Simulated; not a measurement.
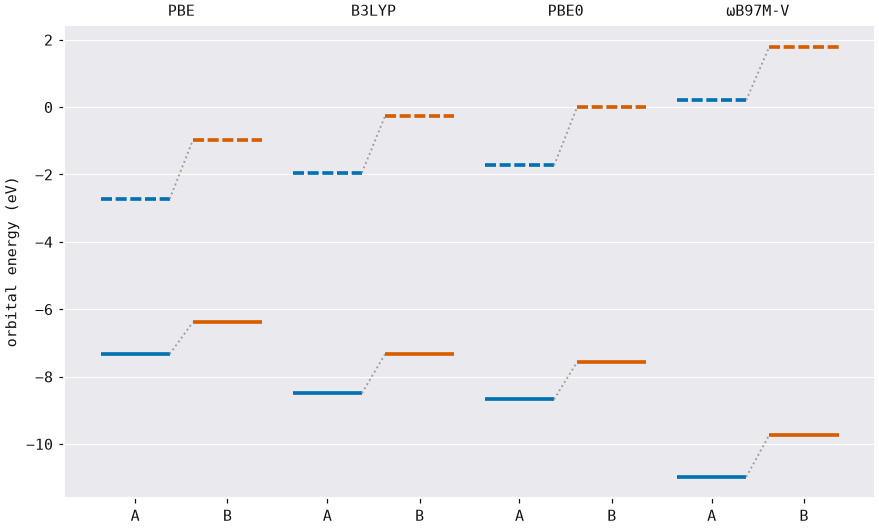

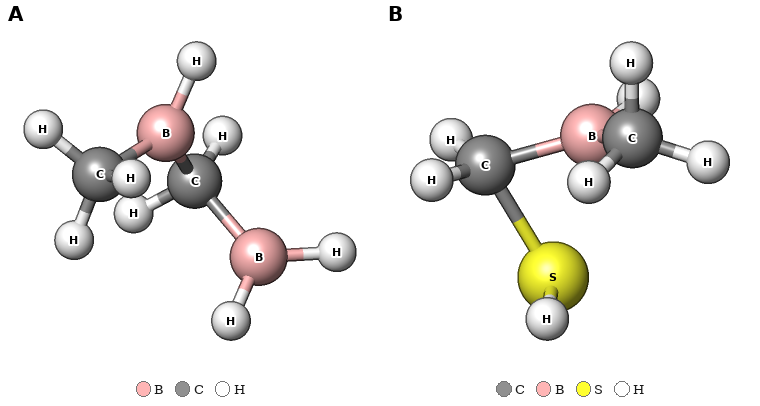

One change: A, C₂H₈B₂ (SMILES BCBC), becomes B, C₂H₇BS (SMILES CBCS). BH₂ on C is replaced by SH. HOMO (solid) and LUMO (dashed) computed in def2-TZVPP at PBE0-D4/def2-TZVP geometries, both minima by their frequencies, gas phase. Empty levels above zero depend strongly on the basis.

**What does the change do to HOMO and LUMO?**

PBE: the HOMO rises by 0.94 eV, the LUMO rises by 1.74 eV, and the separation goes from 4.61 to 5.40 eV. B3LYP: the HOMO rises by 1.16 eV, the LUMO rises by 1.68 eV, and the separation goes from 6.55 to 7.07 eV. PBE0: the HOMO rises by 1.11 eV, the LUMO rises by 1.73 eV, and the separation goes from 6.95 to 7.57 eV. ωB97M-V: the HOMO rises by 1.25 eV, the LUMO rises by 1.59 eV, and the separation goes from 11.19 to 11.53 eV.

**Do the functionals agree on the effect?**

They agree on the direction for both levels; the HOMO shift lies between 0.94 and 1.25 eV and the LUMO shift between 1.59 and 1.74 eV, while the separations themselves differ by up to 6.6 eV between functionals.

Caveats: one conformer of each flexible molecule.
